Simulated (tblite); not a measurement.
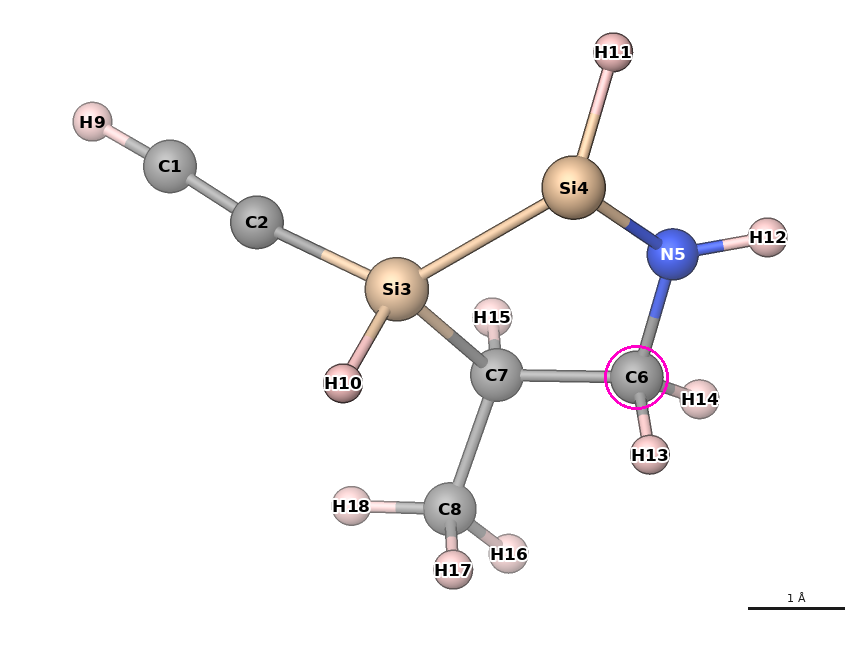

Orthographic view. Depth is shown by fading: the farther an atom, the more it takes the colour of the background. Charge 0, doublet. Computed geometry: GFN2-xTB optimisation. A GFN2-xTB frequency run at this geometry shows a minimum.

Question: Name the neighbours of the circled atom.

Answer: The circled atom is C6; it is bonded to N5, C7, H13, H14.

Question: Of Si3 and C7, which is nearer the viewer?

Answer: Si3; the bond to C7 points away from the viewer, so it looks shorter than its 1.93 Å.

Question: Which two atoms are farthest apart in space?

Answer: H9 and H12, 7.32 Å.

Question: What is the shortest path along bonds from the circled atom to H11?

Answer: C6–N5–Si4–H11, 3 bonds; through space the two are 3.81 Å apart.

Timing: the GFN2-xTB harmonic vibrations run behind this (18 atoms in its input) took 0.85 s of wall time on one thread of Arm Neoverse V1, with a peak memory of 0.24 GiB. The host was shared with other jobs.
